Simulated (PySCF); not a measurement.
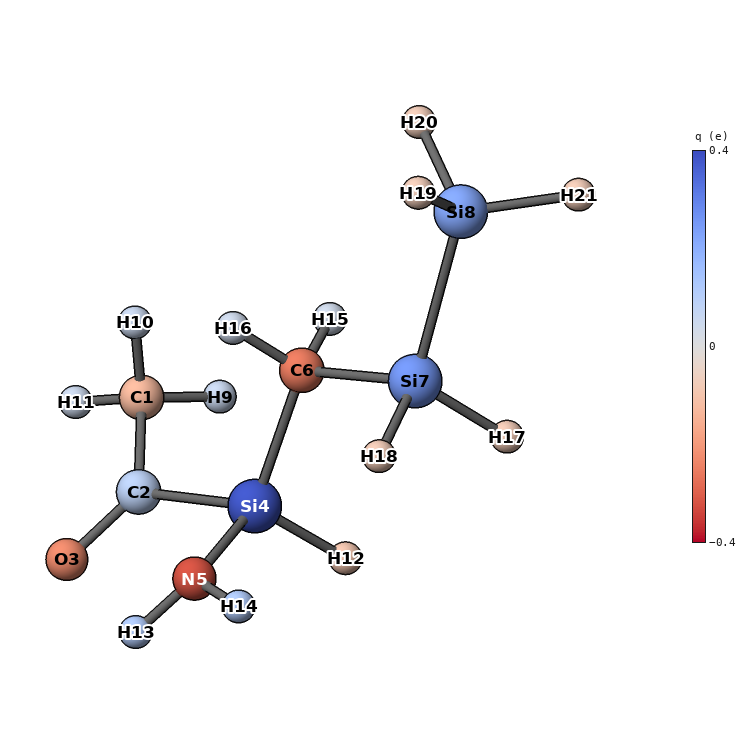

Atoms are coloured by their Hirshfeld charges. The geometry was computed by an optimisation with GFN2-xTB. No frequency run is at hand to confirm it as a minimum. Level of theory: PBE0/pcSseg-1, gas phase (PySCF 2.14.0).

Give the Hirshfeld charges atom by atom.

```tsv
atom	value (e)
C1	−0.13
C2	0.09
O3	−0.22
Si4	0.37
N5	−0.32
C6	−0.25
Si7	0.25
Si8	0.21
H9	0.05
H10	0.05
H11	0.05
H12	−0.09
H13	0.11
H14	0.11
H15	0.04
H16	0.04
H17	−0.08
H18	−0.08
H19	−0.07
H20	−0.07
H21	−0.08
```

The geometry is semi-empirical. Around Si such bond lengths and angles can be off by a tenth of an ångström or more and by several degrees, and values that hang on the shape move with them.

Run time: the PBE0/pcSseg-1 NMR shielding run behind this (21 atoms in its input) took 2 min of wall time on one thread of Intel Xeon at 2.5 GHz, with a peak memory of 1.1 GiB. The host was shared, so the time is rough.
